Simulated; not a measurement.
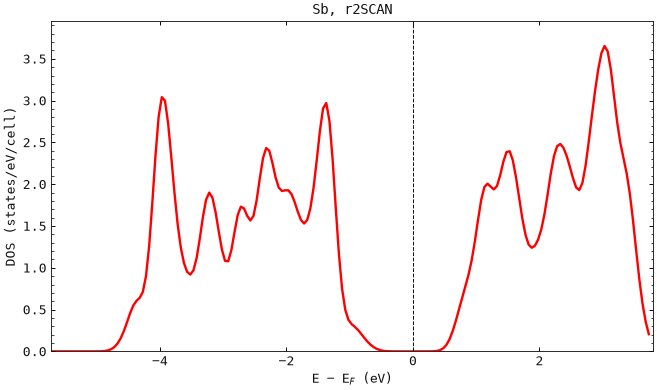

Density of states. Energies are counted from the Fermi level, put mid-gap where there is a gap. The curve is built from the levels of the k mesh with Gaussians 0.3 eV wide, which also blur the band edges.

Structure: Sb (slab), 2 atoms in the cell, buckled honeycomb monolayer type, uniaxial (x) strain −1.5%.

Method: DFT, r2SCAN, plane waves, PAW, no spin polarisation, 12×12×1 k mesh.

Q: Metal or insulator, going by the density of states?

A: There is a gap; over the k points computed it is 1.44 eV (indirect; the smallest direct gap is 2.03 eV).

Q: How wide is the upper valence band?

A: The upper group of valence states starts about 3.8 eV under the valence-band top (which lies at −0.7 eV on this axis), with a gap beneath it; it holds about 6 electrons a cell.

Spin-orbit coupling is left out, which matters for Sb.

Run time: the r2SCAN single point behind this (2 atoms in its input) took 16 s (wall time) on 4 threads of Arm Neoverse V1, with a peak memory of 1.4 GiB. The host was shared, so the time is rough. The program was a development build.
